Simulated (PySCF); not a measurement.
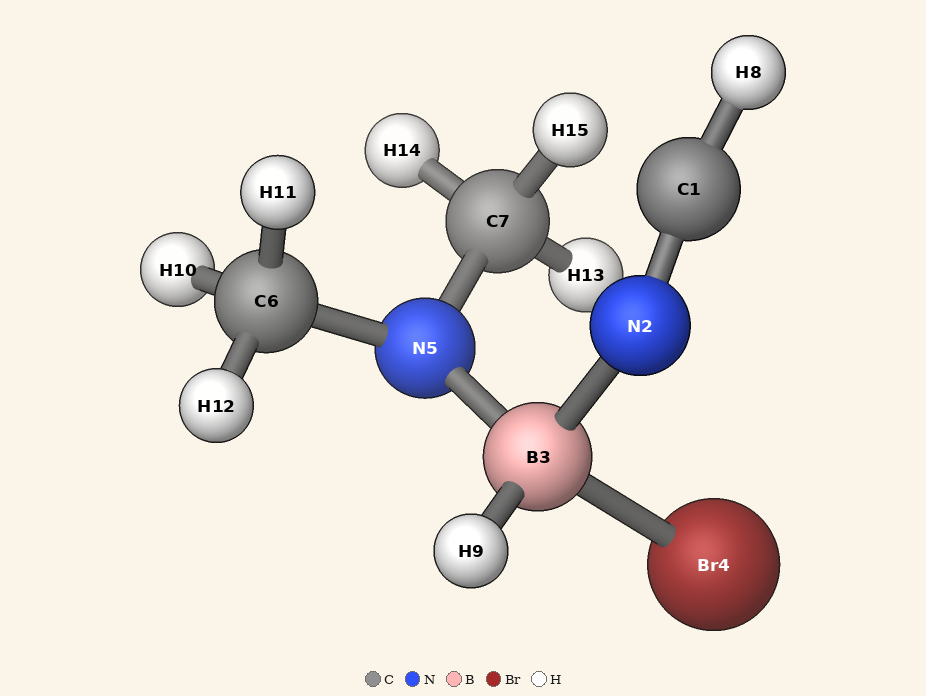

The geometry was computed by an optimisation with GFN2-xTB. No frequency run is at hand to confirm it as a minimum. Level of theory: B3LYP/pcJ-1 (pcSseg-1 on Br) indirect spin-spin coupling, non-relativistic, gas phase (PySCF 2.14.0). Isotopes: 11B, 13C, 1H, 15N.

Give the spin–spin coupling constants of these pairs, with the number of bonds between them: B3/N5, C1/B3, B3/C6, N5/H9, N5/H15, B3/H15, B3/H14.

```
   pair  bonds apart  J (Hz)
 B3, N5            1   −22.5
 C1, B3            2    −0.7
 B3, C6            2     4.2
 N5, H9            2    −3.4
N5, H15            2     0.9
B3, H15            3     6.8
B3, H14            3     9.0
```

The geometry is semi-empirical. Around B, Br such bond lengths and angles can be off by a tenth of an ångström or more and by several degrees, and values that hang on the shape move with them.

Timing: the PySCF run behind this (15 atoms in its input) needed 2.4 min on one thread of Arm Neoverse V1, with a peak memory of 1.2 GiB. The host was shared, so the time is rough.
